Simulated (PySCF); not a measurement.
# C3H6O2Si (SMILES C[C@H]1OC(=O)[SiH2]1): what the fields show

The calculation's input:

```
{"job": {"kind": "nmr", "xc": "PBE0", "basis": "pcSseg-1"}, "charge": 0, "multiplicity": 1}
C     -1.589795    -0.165076    -0.379814
C     -0.397105     0.030490     0.540584
O      0.342136    -1.212008     0.689103
C      1.570164    -0.913647     0.222922
O      2.489191    -1.676767     0.155357
Si     1.166955     0.948485    -0.153394
H     -2.129556     0.773225    -0.480003
H     -2.262538    -0.919404     0.023821
H     -1.261563    -0.490499    -1.364697
H     -0.747185     0.324061     1.535230
H      1.069208     1.355323    -1.549633
H      1.751286     1.945133     0.734498
```

Launched as:

```sh
OMP_NUM_THREADS=1 python probes_run.py task.json out
```

Geometry: GFN2-xTB.

Computed with PBE0/pcSseg-1, SCF density, gas phase, non-relativistic (PySCF).

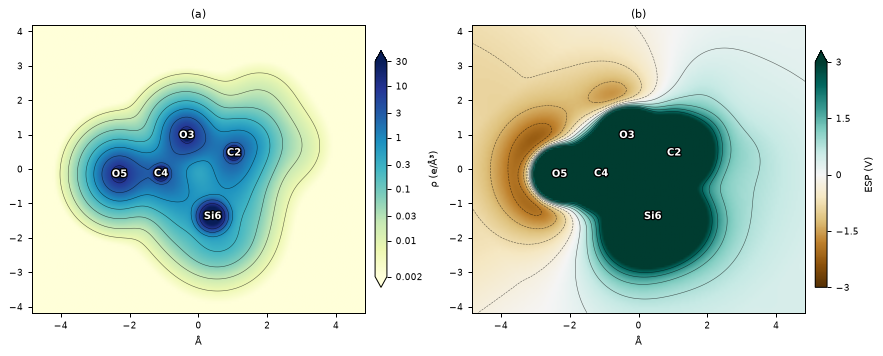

Figure 1. (a) total electron density; (b) molecular electrostatic potential on the plane of atoms C2, Si6 and C4.

> Read the bonding off the picture.

The section cuts through C, O and Si sites.
C–O (1.20 Å): ρ at the midpoint is about 3.4 e/Å³.
C–Si (1.94 Å): ρ is about 0.88 e/Å³ halfway.
C–O (1.35 Å): ρ is about 2.4 e/Å³ halfway, with its minimum of 2.1 e/Å³ about 0.5 Å from C.
In this plane, outside the dense part of the molecule, the potential is most negative (−2.2 V) near O5.

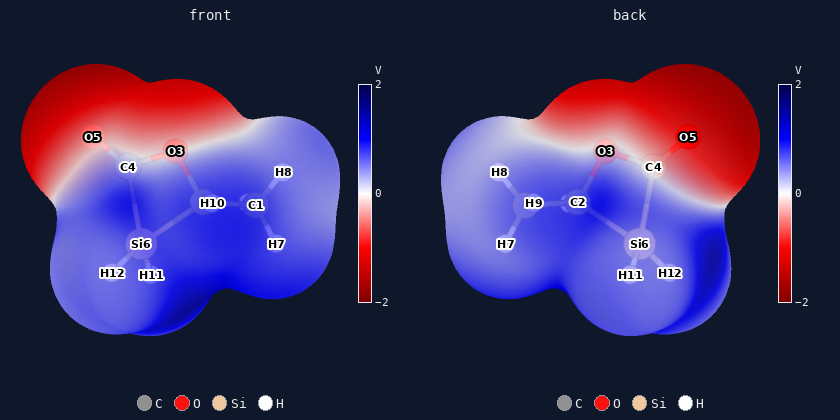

Figure 2. The electrostatic potential painted on the density surface at 0.001 e/bohr³, seen from the front and from behind; the colour scale runs from red (negative) to blue (positive).

> Describe the electrostatic potential map.

The most negative region (about −1.7 V, or −39 kcal/mol for a unit charge) lies over O5, the most positive (about +1.5 V, or +35 kcal/mol for a unit charge) over Si6. O5 is a likely acceptor of a hydrogen bond.

> How polar is the molecule by this calculation?

Its dipole moment is 4.62 D.

Run time: the PBE0/pcSseg-1 NMR shielding run behind this (12 atoms in its input) took 32 s of wall time on one thread of Arm Neoverse N1, with a peak memory of 0.68 GiB. The host was shared with other jobs, which can slow a run.
